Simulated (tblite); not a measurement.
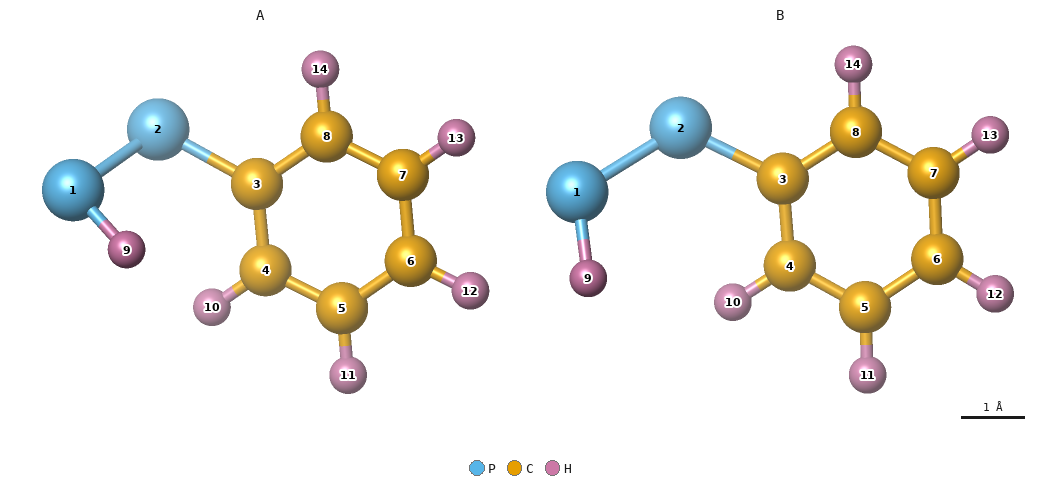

Two geometries of C6H6P2, drawn at one scale. One is the start of a relaxation, the other its converged end. The picture is a ball-and-stick view, seen face on.

Theory: tblite 0.8.0, GFN2-xTB geometry optimisation, gas phase. 

Which geometry has the lower energy?

Answer. Structure A is the relaxed one. The energy falls by 0.345 eV in 75 geometry steps. The atom that moves furthest after the best rigid fit is H9 (1.13 Å). Largest moves by element: H 1.13 Å, P 0.39 Å, C 0.26 Å. Among the contacts that change: P1–H9 1.453 → 1.404 Å, P1–P2 2.008 → 2.033 Å, C7–H13 1.103 → 1.080 Å, C7–C8 1.403 → 1.382 Å. Among the angles between lasting bonds that change: P2–P1–H9 117.1° → 99.0°, P1–P2–C3 119.5° → 104.5°, C5–C6–H12 115.4° → 120.0°. Among other motions, torsion angles change about P2–C3 by about 25°.

Timing: the GFN2-xTB geometry optimisation behind this (14 atoms in its input) took 0.43 s of wall time on one thread of Arm Neoverse V2, with a peak memory of 0.18 GiB. The host was shared with other jobs, which can slow a run.
